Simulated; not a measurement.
# C2H4Si2: what the fields show

| atom | x (Å) | y (Å) | z (Å) |
| --- | --- | --- | --- |
| C | 0.9467 | -1.4665 | 0.0108 |
| C | 0.9545 | -0.4668 | 0.7971 |
| Si | -0.0705 | 0.8330 | -0.0412 |
| Si | -0.7529 | -1.2570 | -0.8167 |
| H | 0.8155 | 1.7621 | -0.8220 |
| H | 0.1188 | 2.7190 | 1.9827 |
| H | -1.7822 | -1.8960 | 0.0818 |
| H | 0.7268 | 3.0330 | 1.6767 |

Geometry: PBE0-D4/def2-TZVP; at this geometry the atoms fall into two loosely joined parts.

Theory: RKS PBE0-D4/def2-TZVPP.

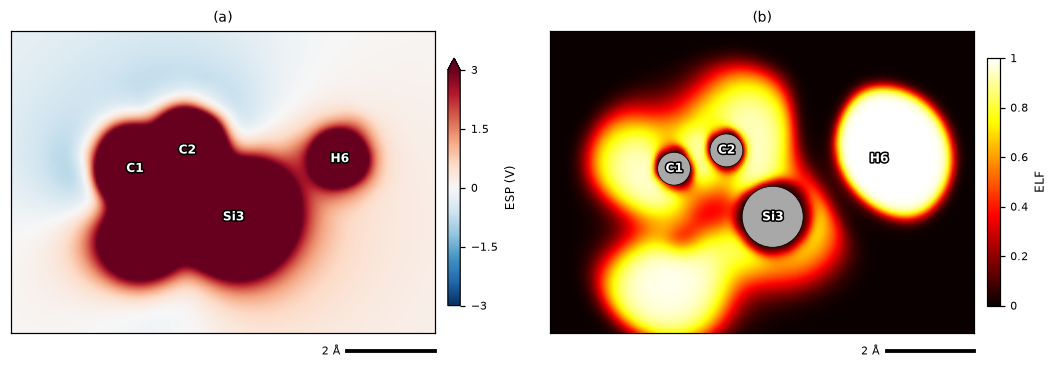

Figure 1. (a) electrostatic potential; (b) electron localisation function on the plane of atoms C1, C2 and Si3. Grey discs cover the atomic cores in the ELF map.

**What does the map show?**

The plane passes through C, Si and H nuclei. C–C (1.27 Å): the ELF peaks at about 0.90 between the atoms (a multiple bond). C–Si (1.86 Å): the ELF peaks at about 0.85 between the atoms, as expected for a covalent bond. The ELF also peaks beside Si4 and C1, away from the bonds: lone-pair regions. In this plane, outside the dense part of the molecule, the potential is most negative (−0.8 V) near C1.

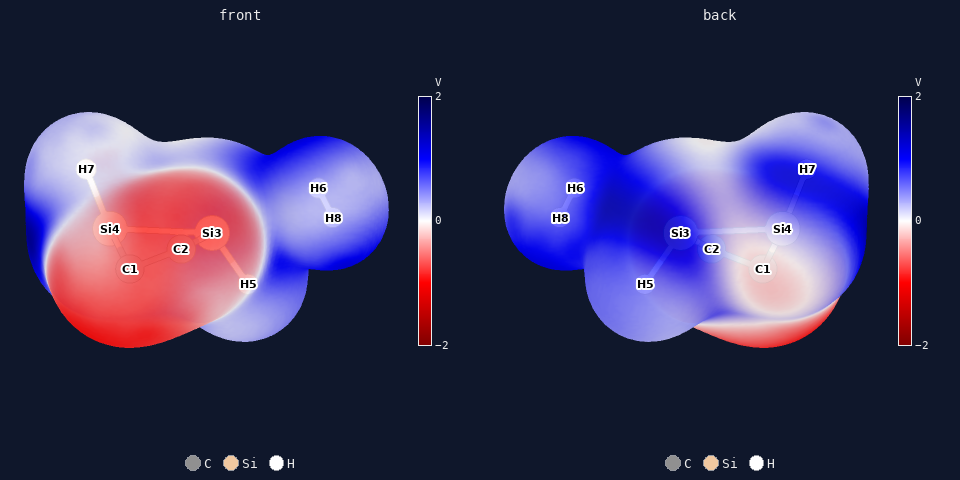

Figure 2. The electrostatic potential painted on the density surface at 0.002 e/bohr³, seen from the front and from behind; the colour scale runs from red (negative) to blue (positive).

**Describe the electrostatic potential map.**

The most negative region (about −0.9 V) lies over C1, the most positive (about +1.5 V) over Si4.

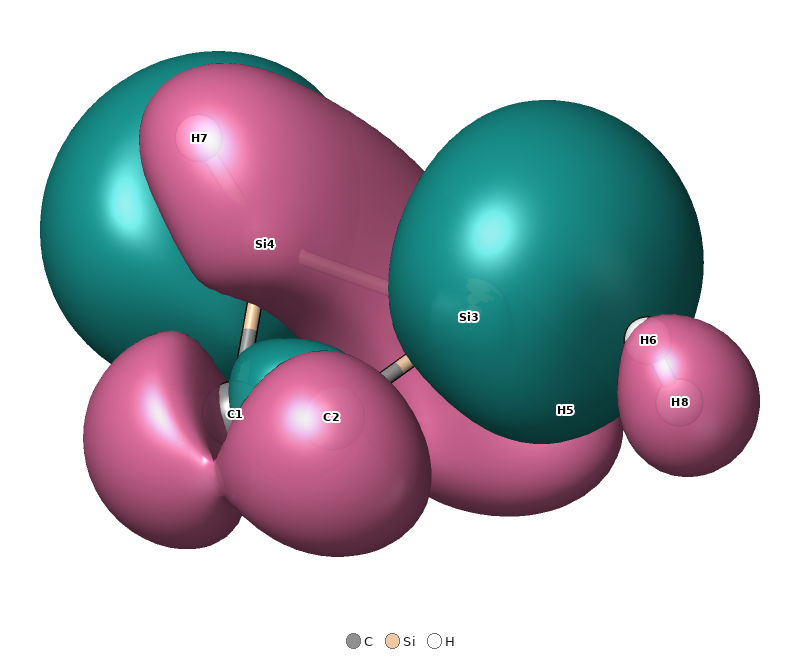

Figure 3. The LUMO at ±0.05 Å⁻³ᐟ² (teal and pink are the two phases), seen at a tilt.

**What is the character of this orbital?**

By Hirshfeld shares it lies mainly on Si3 (about 40 %), Si4 (about 35 %), C1 (about 10 %) and C2 (about 10 %). Its energy is −3.32 eV.

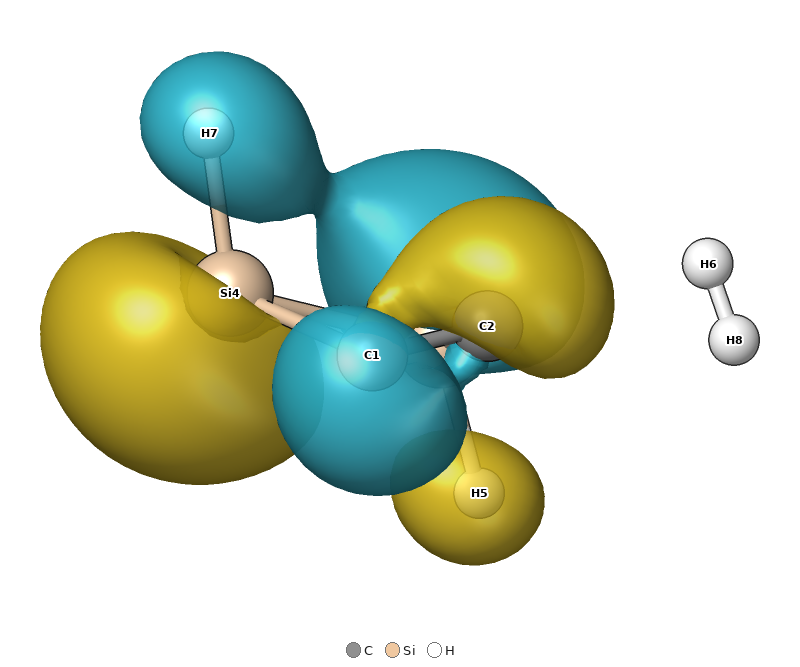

Figure 4. One frontier orbital at ±0.1 Å⁻³ᐟ² (yellow and cyan are the two phases), seen at a tilt.

**Which orbital is it: HOMO or LUMO?**

The HOMO, at −6.39 eV. It lies mainly on Si4 (about 35 %), Si3 (about 25 %), C1 (about 15 %) and C2 (about 10 %).

Timing: the PBE0-D4/def2-TZVPP run behind this (8 atoms in its input) took 3.7 s of wall time on 2 threads of Arm Neoverse V2. Command: `dft run in.yaml --threads 2 --pin off --events-out ev --progress --plain --max-ram 4352MiB`. The host was shared with other jobs. The program was a development build.
